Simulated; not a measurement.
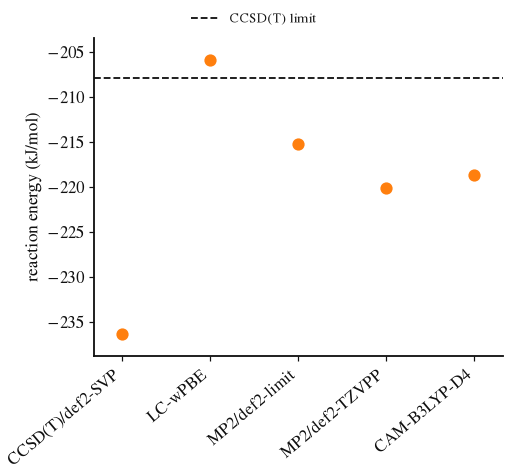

Electronic reaction energy of AlBH₃F (F[BH][AlH2]) + GeNH₅O ([NH2][GeH2][OH]) → BGeNH₅OF ([NH2][GeH2][O]BF) + AlH₃ ([AlH3]) (SMILES in brackets) at several levels (functionals in def2-TZVPP unless a basis is named), isolated molecules at PBE0-D4 triple-zeta geometries, minima by their frequencies, no zero-point or thermal terms. The line is frozen-core CCSD(T) at the basis limit (MP2 extrapolated from triple and quadruple zeta, plus CCSD(T) less MP2 in a smaller set). No dispersion term is added to LC-wPBE. The distance of CCSD(T)/def2-SVP and MP2/def2-TZVPP to the limit includes basis error. The limit lies 4.9 kJ/mol from CCSD(T)/def2-TZVPP, so the line itself is uncertain by a part of that.

Q: Which level comes closest to the line (CCSD(T) limit), and which misses most?

A: Closest LC-wPBE (−205.9 kJ/mol), against −207.9 kJ/mol; farthest CCSD(T)/def2-SVP (−236.4 kJ/mol).

Q: What do zero-point energy and temperature add?

A: Zero-point change −3.9 kJ/mol; at 298.15 K and 1 bar the CCSD(T) limit plus thermal terms gives an enthalpy of reaction of −212.2 and a free energy of −203.1 kJ/mol (harmonic PBE0-D4 modes, ideal gas).

Caveats: no scalar relativity up to krypton; outer-core shells are correlated without core-valence functions, which makes the correlated values less sure; one conformer of each flexible molecule.
